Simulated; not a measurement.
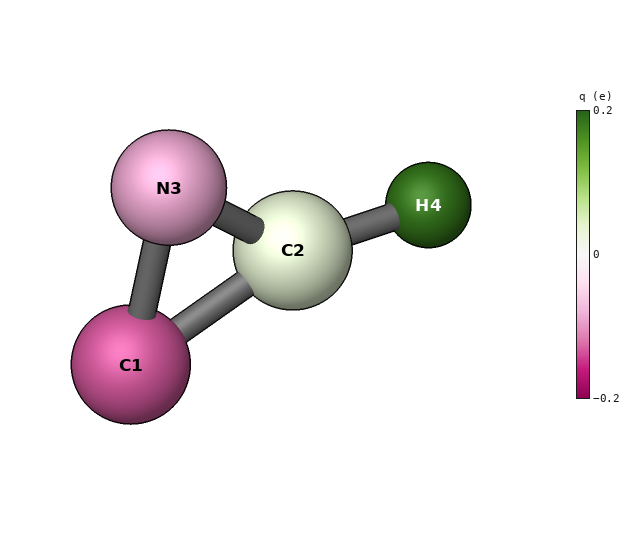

Atoms are coloured by their Mulliken charges. The computed structure is the end point of a PBE0-D4/def2-TZVP optimisation. No frequency run is at hand to confirm it as a minimum. Method: RKS PBE0-D4/def2-TZVP.

Which atom carries the highest charge (most positive or least negative)?

H4 (0.19 e).

And the lowest?

C1 (−0.13 e).

List the Mulliken charges.

```json
{"atom": "C1", "value (e)": "−0.13"}
{"atom": "C2", "value (e)": "0.03"}
{"atom": "N3", "value (e)": "−0.09"}
{"atom": "H4", "value (e)": "0.19"}
```

Mulliken values depend strongly on the basis set and can even reverse the polarity of a bond.

Time and hardware: the PBE0-D4/def2-TZVP relaxation behind this (4 atoms in its input) took 4.8 s of wall time on 2 threads of AMD EPYC 7B13. The host was shared, and the program was a development build.
